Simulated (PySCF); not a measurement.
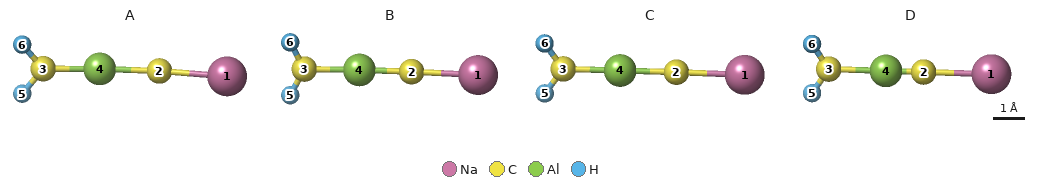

4 geometries from one relaxation of C2H2AlNa, in shuffled order. The picture is a ball-and-stick view, seen at a tilt.



Method: RKS PBE-D4/def2-SVP, density fitting in PySCF. 

**Order the frames from highest to lowest energy.**

D, B, A, C. They are steps 0, 3, 5, 18, at +11.018 eV, +0.465 eV, +0.177 eV relative to the last. Over 18 geometry steps the energy falls by 11.018 eV. The largest move after the best rigid fit is that of Na1, 0.44 Å. Largest moves by element: Na 0.44 Å, C 0.42 Å, H 0.25 Å, Al 0.19 Å. Near-neighbour distances that change, for instance: C2–Al4 1.235 → 1.848 Å, C3–H5 1.060 → 1.106 Å, Na1–C2 2.227 → 2.243 Å, C3–Al4 1.878 → 1.867 Å. Bond angles that change, for instance: H5–C3–H6 117.7° → 113.0°, Al4–C3–H6 121.1° → 123.6°, Al4–C3–H5 121.2° → 123.5°.

The PySCF run behind this (6 atoms in its input) took 4.7 min of wall time on 2 threads of AMD EPYC 9B45. The host was shared with other jobs.
